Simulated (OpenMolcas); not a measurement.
## Excited-state calculation, with input and output: SF$_{4}$ (part 1 of 2)

System: SF$_{4}$.
Method: CASSCF/ANO-RCC-VDZP, DKH2 (OpenMolcas 26.06).

The geometry comes from this level: PBE0-D4/def2-TZVP.

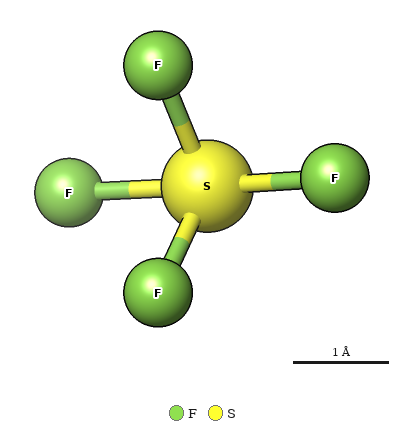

Figure 1. The structure as given in the input (ball-and-stick view, seen at a tilt). Bond lengths as drawn: F–S 1.55 to 1.65 Å.

### The input
```
* F4S CASSCF
&GATEWAY
BasisSet
F.ANO-RCC-VDZP....
F1 -0.561200 -0.228000 1.172800 angstrom
F3 1.536700 -0.462000 0.491400 angstrom
F4 -1.440100 -0.077300 -0.858200 angstrom
F5 0.400600 1.124600 -0.563100 angstrom
End of Basis
BasisSet
S.ANO-RCC-VDZP....
S2 0.064000 -0.357400 -0.243000 angstrom
End of Basis
RICD
&SEWARD
Relativistic
R02E00
&RASSCF
FileOrb
$CurrDir/step1.UnaOrb
Spin
1
Nactel
8 0 0
Inactive
22
Ras2
7
CIRoot
4 4 1
OrbListing
Nothing
OrbAppear
Compact
```

Run on 1 thread of Arm Neoverse V2, 24 GiB of memory available, shared host.

Run as:
```bash
export MOLCAS_MEM=1860
pymolcas step2.inp > step2.log
```

### Output
```
--- Start Module: gateway ---

                                              &GATEWAY

                       available to each process: 1.9 GB of memory, 1 thread

++    Symmetry information:
      ---------------------

                    Character Table for C1

                             E
                    a        1  x, y, xy, Rz, z, xz, Ry, yz, Rx, I
--

++    Basis set information:
      ----------------------

      Basis set label: F.ANO-RCC...3S2P1D.

      Electronic valence basis set:
      ------------------
      Associated Effective Charge   9.000000 au
      Associated Actual Charge      9.000000 au
      Nuclear Model: Point charge

      Shell  nPrim  nBasis  Cartesian Spherical Contaminant
         s      14       3        X
         p       9       2        X
         d       4       1                 X

      Basis set label: S.ANO-RCC...4S3P1D.

      Electronic valence basis set:
      ------------------
      Associated Effective Charge  16.000000 au
      Associated Actual Charge     16.000000 au
      Nuclear Model: Point charge

      Shell  nPrim  nBasis  Cartesian Spherical Contaminant
         s      17       4        X
         p      12       3        X
         d       5       1                 X
--

++    Molecular structure info:
      -------------------------

                    ************************************************
                    **** Cartesian Coordinates / bohr, angstrom ****
                    ************************************************

     Center  Label                x              y              z                     x              y              z
        1      F1              -1.060514      -0.430858       2.216271             -0.561200      -0.228000       1.172800
        2      F3               2.903942      -0.873053       0.928611              1.536700      -0.462000       0.491400
        3      F4              -2.721395      -0.146076      -1.621763             -1.440100      -0.077300      -0.858200
        4      F5               0.757024       2.125186      -1.064105              0.400600       1.124600      -0.563100
        5      S2               0.120942      -0.675388      -0.459203              0.064000      -0.357400      -0.243000

                    ***************************************
                    *    InterNuclear Distances / bohr    *
                    ***************************************

               1 F1            2 F3            3 F4            4 F5            5 S2
    1 F1       0.000000
    2 F3       4.191720        0.000000
    3 F4       4.191674        6.219109        0.000000
    4 F5       4.538466        4.191612        4.191540        0.000000
    5 S2       2.934927        3.116118        3.116183        2.934914        0.000000

                    *******************************************
                    *    InterNuclear Distances / angstrom    *
                    *******************************************

               1 F1            2 F3            3 F4            4 F5            5 S2
    1 F1       0.000000
    2 F3       2.218163        0.000000
    3 F4       2.218138        3.291011        0.000000
    4 F5       2.401653        2.218106        2.218068        0.000000
    5 S2       1.553097        1.648978        1.649013        1.553090        0.000000

                    **************************************
                    *    Valence Bond Angles / degree    *
                    **************************************
                          Atom centers                 Phi
                      1 F1       5 S2       4 F5       101.28
--

            Nuclear Potential Energy            298.71903887 au

--- Stop Module: gateway /rc=_RC_ALL_IS_WELL_ ---

--- Start Module: seward ---

                                              &SEWARD

                       available to each process: 1.9 GB of memory, 1 thread

               SEWARD will generate:
                  Multipole Moment integrals up to order  2
                  Kinetic Energy integrals
                  Nuclear Attraction integrals (point charge)
                  One-Electron Hamiltonian integrals
                  Velocity integrals
                  Relativistic Douglas-Kroll-Hess integrals:
                    - Parametrization         : EXP
                    - DKH order of Hamiltonian: 2
                    - DKH order of Properties : 0
                         - multipole moment operators
                         - electric potential operators
                         - contact operators
                  Orbital angular momentum around (  0.0145  -0.0812  -0.0552 )
                  Velocity quadrupole around (  0.0145  -0.0812  -0.0552 )
                  Atomic mean-field integrals
                  RI decomposed two-electron repulsion integrals stored Cholesky style
                   - acCD auxiliary basis
                   - CD Threshold:   1.00E-04

                   Integrals are discarded if absolute value <: 1.00E-14
                   Integral cutoff threshold is set to       <: 1.00E-16

            Nuclear Potential Energy            298.71903887 au

      Basis set specifications :
      Symmetry species         a
      Basis functions           74

--- Stop Module: seward /rc=_RC_ALL_IS_WELL_ ---
--- Module seward spent 1 second ---

--- Start Module: rasscf ---

                                              &RASSCF

                       available to each process: 1.9 GB of memory, 1 thread

      Header of the ONEINT file:
      --------------------------

      OrdInt status: non-squared

      Cartesian coordinates in angstrom:
      -----------------------------------------------------
      No.  Label        X            Y            Z
      -----------------------------------------------------
       1   F1        -0.56120000  -0.22800000   1.17280000
       2   F3         1.53670000  -0.46200000   0.49140000
       3   F4        -1.44010000  -0.07730000  -0.85820000
       4   F5         0.40060000   1.12460000  -0.56310000
       5   S2         0.06400000  -0.35740000  -0.24300000
      -----------------------------------------------------
      Nuclear repulsion energy =  298.71903887

++    Wave function specifications:
      -----------------------------

      Number of closed shell electrons          44
      Number of electrons in active shells       8
      Max number of holes in RAS1 space          0
      Max nr of electrons in RAS3 space          0
      Number of inactive orbitals               22
      Number of active orbitals                  7
      Number of secondary orbitals              45
      Spin quantum number                      0.0
      State symmetry                             1
--

++    Orbital specifications:
      -----------------------

      Symmetry species                           1
                                                 a
      Frozen orbitals                            0
      Inactive orbitals                         22
      Active orbitals                            7
      RAS1 orbitals                              0
      RAS2 orbitals                              7
      RAS3 orbitals                              0
      Secondary orbitals                        45
      Deleted orbitals                           0
      Number of basis functions                 74
--

++    CI expansion specifications:
      ----------------------------

      Number of CSFs                           490
      Number of spin combinations              630
      Number of determinants                  1225
      Number of root(s) required                 4
      Root chosen for geometry opt.              4
      CI roots used                              1     2     3     4
      weights                                0.250 0.250 0.250 0.250
      highest root included in the CI            4
      max. size of the explicit Hamiltonian    200
--

++    Optimization specifications:
      ----------------------------

      RASSCF algorithm: LK RI/DF
      Maximum number of macro iterations       200
      Maximum number of SX iterations          100
      Threshold for RASSCF energy            1.000E-08
      Threshold for max MO rotation          1.000E-01
      Threshold for max BLB element          1.000E-04
      Level shift parameter                  5.000E-01
      Make Quasi-Newton update
--

      The MO-coefficients are taken from the file:
      step1.UnaOrb
      Title:UHF natural orbitals

      Total molecular charge    0.00

      ************************************************************************************************************************
      *                                            Wave function control section                                             *
      ************************************************************************************************************************

                                         RASSCF iterations: Energy and convergence statistics
                                         ----------------------------------------------------

          iter iter root      energy       change     param      element    value   shift minimum  type update hh:mm:ss
 Nr of preliminary CI iterations:   4
        1   1  101    0  -796.38865578    0.00E+00  -2.14E-01*  23  33 1 -4.31E-02*  0.16   0.00    SX    NO    0:00:00
        2   7   97    0  -796.47733365   -8.87E-02* -6.51E-02   29  32 1 -2.96E-02*  0.22   0.00    SX    NO    0:00:00
        3   3   18    0  -796.49468189   -1.73E-02* -5.02E-02   21  34 1 -1.66E-02*  0.21   0.00    SX    NO    0:00:00
        4   4   23    0  -796.50188465   -7.20E-03* -4.85E-02   29  32 1 -9.13E-03*  0.21   0.00    SX    NO    0:00:00
        5   4   26    0  -796.50553812   -3.65E-03*  1.10E-01*  21  34 1 -6.90E-03*  0.20   2.50    QN   YES    0:00:00
        6   4   23    0  -796.51084934   -5.31E-03* -8.45E-02   25  32 1 -4.93E-03*  0.19   1.56    QN   YES    0:00:00
        7   4   24    0  -796.51316589   -2.32E-03*  8.83E-02   15  27 1 -5.39E-03*  0.19   1.67    QN   YES    0:00:00
        8   6   24    0  -796.51511460   -1.95E-03*  1.29E-01*  29  32 1  5.81E-03*  0.19   2.22    QN   YES    0:00:00
        9   6   25    0  -796.51781092   -2.70E-03*  1.68E-01*  15  23 1 -5.69E-03*  0.20   2.20    QN   YES    0:00:00
       10   5   23    0  -796.52104670   -3.24E-03*  1.14E-01*  15  23 1 -1.05E-02*  0.20   1.37    QN   YES    0:00:00
       11   4   65    0  -796.52379677   -2.75E-03*  6.83E-02   15  23 1 -1.21E-02*  0.21   1.37    QN   YES    0:00:00
       12   4   32    0  -796.52825924   -4.46E-03* -8.71E-02   22  27 1 -9.81E-03*  0.21   1.90    QN   YES    0:00:00
       13   4   20    0  -796.53393147   -5.67E-03* -6.80E-02   15  27 1  8.54E-03*  0.21   1.69    QN   YES    0:00:00
       14   4   20    0  -796.53793929   -4.01E-03* -6.18E-02   29  32 1 -7.44E-03*  0.21   1.80    QN   YES    0:00:00
       15   4   25    0  -796.54098793   -3.05E-03*  7.53E-02   29  32 1 -6.05E-03*  0.20   1.68    QN   YES    0:00:00
       16   4   25    0  -796.54268830   -1.70E-03*  4.85E-02   15  23 1  3.73E-03*  0.19   1.44    QN   YES    0:00:00
       17   4   27    0  -796.54348526   -7.97E-04*  4.64E-02   19  23 1 -3.81E-03*  0.19   0.80    QN   YES    0:00:00
       18   4   25    0  -796.54420827   -7.23E-04*  3.70E-02   22  45 1  2.17E-03*  0.19   1.51    QN   YES    0:00:00
       19   4   23    0  -796.54475825   -5.50E-04*  4.87E-02   19  28 1 -1.42E-03*  0.19   1.72    QN   YES    0:00:00
       20   5   23    0  -796.54522312   -4.65E-04* -3.77E-02   20  28 1 -1.64E-03*  0.19   1.53    QN   YES    0:00:00
       21   5   22    0  -796.54546729   -2.44E-04* -2.09E-02   22  27 1 -1.39E-03*  0.19   1.46    QN   YES    0:00:00
       22   5   21    0  -796.54558384   -1.17E-04*  1.38E-02   22  27 1 -8.70E-04*  0.19   1.40    QN   YES    0:00:00
       23   5   19    0  -796.54563825   -5.44E-05*  1.02E-02   19  28 1  5.44E-04*  0.19   1.35    QN   YES    0:00:00
       24   5   20    0  -796.54566418   -2.59E-05* -1.04E-02   19  23 1 -5.20E-04*  0.19   1.15    QN   YES    0:00:00
       25   4   19    0  -796.54568358   -1.94E-05* -9.53E-03   19  23 1 -4.00E-04*  0.19   1.77    QN   YES    0:00:00
       26   5   19    0  -796.54570449   -2.09E-05*  1.12E-02   14  28 1  3.32E-04*  0.19   1.71    QN   YES    0:00:00
       27   5   18    0  -796.54572420   -1.97E-05*  1.44E-02   15  23 1 -3.05E-04*  0.19   1.86    QN   YES    0:00:00
       28   5   19    0  -796.54574345   -1.92E-05* -1.84E-02   19  28 1 -3.58E-04*  0.19   1.95    QN   YES    0:00:00
       29   5   19    0  -796.54576437   -2.09E-05* -1.84E-02   22  27 1 -3.78E-04*  0.19   1.85    QN   YES    0:00:00
       30   5   19    0  -796.54578360   -1.92E-05* -1.77E-02   14  28 1 -3.07E-04*  0.19   1.86    QN   YES    0:00:00
       31   6   19    0  -796.54580072   -1.71E-05* -1.28E-02   20  27 1  3.09E-04*  0.19   1.73    QN   YES    0:00:00
       32   6   18    0  -796.54581214   -1.14E-05*  7.97E-03   20  28 1  2.43E-04*  0.19   1.68    QN   YES    0:00:00
       33   5   17    0  -796.54581879   -6.65E-06*  4.92E-03   20  28 1  1.57E-04*  0.19   1.64    QN   YES    0:00:00
       34   5   16    0  -796.54582244   -3.65E-06*  3.06E-03   14  28 1  1.23E-04*  0.19   1.52    QN   YES    0:00:00
       35   4   15    0  -796.54582412   -1.68E-06*  1.96E-03   20  27 1 -7.88E-05   0.19   1.42    QN   YES    0:00:00
       36   4   14    0  -796.54582470   -5.84E-07* -7.40E-04   20  28 1 -5.55E-05   0.19   1.35    QN   YES    0:00:00
       37   3   13    0  -796.54582485   -1.49E-07*  2.48E-04   20  28 1 -3.43E-05   0.19   1.35    QN   YES    0:00:00
       38   3   11    0  -796.54582489   -3.81E-08* -1.73E-04   14  28 1 -1.25E-05   0.19   1.38    QN   YES    0:00:00
       39   3   10    0  -796.54582490   -1.30E-08* -1.20E-04   20  27 1  8.15E-06   0.19   1.49    QN   YES    0:00:00
       40   3    9    0  -796.54582491   -5.52E-09  -7.77E-05   20  28 1  6.72E-06   0.19   1.44    QN   YES    0:00:00
      Convergence after 40 iterations
       41   3    9    0  -796.54582491   -1.96E-09  -7.77E-05   25  31 1 -4.36E-06   0.19   1.44    QN   YES    0:00:00

      ************************************************************************************************************************
                                                      Wave function printout:
                       occupation of active orbitals, and spin coupling of open shells (u,d: Spin up or down)
      ************************************************************************************************************************

      Note: transformation to natural orbitals
      has been made, which may change the order of the CSFs.

      printout of CI-coefficients larger than  0.05 for root  1
      energy=    -796.777559
      conf/sym  1111111     Coeff  Weight
             1  2222000  -0.96001 0.92161
             2  222ud00   0.09076 0.00824
             4  222u0d0   0.10474 0.01097
             6  2220020   0.07561 0.00572
            10  2220002   0.06479 0.00420
            13  22u20d0  -0.05895 0.00348
            48  2u2d002   0.07199 0.00518
            51  u222d00  -0.11481 0.01318

      printout of CI-coefficients larger than  0.05 for root  2
      energy=    -796.527175
      conf/sym  1111111     Coeff  Weight
             7  222u00d   0.96341 0.92817
            23  22ud0ud  -0.13073 0.01709
            25  22uu0dd  -0.06841 0.00468
            59  u22200d  -0.11223 0.01260
            63  u22d0ud   0.05412 0.00293
            83  220u02d   0.06588 0.00434
           209  u2u2d0d  -0.06375 0.00406

      printout of CI-coefficients larger than  0.05 for root  3
      energy=    -796.449582
      conf/sym  1111111     Coeff  Weight
             7  222u00d  -0.11524 0.01328
             9  22200ud  -0.07890 0.00622
            25  22uu0dd  -0.05236 0.00274
            59  u22200d  -0.95948 0.92059
            61  u22ud0d  -0.08939 0.00799
            65  u22u0dd  -0.11841 0.01402
           119  u2d20ud   0.06023 0.00363
           177  0222u0d   0.08725 0.00761
           264  u20202d   0.05101 0.00260
```

Timing: the OpenMolcas run behind this (5 atoms in its input) took 11 s of wall time on one thread of Arm Neoverse V2. The machine was shared with other jobs, which can slow a run.
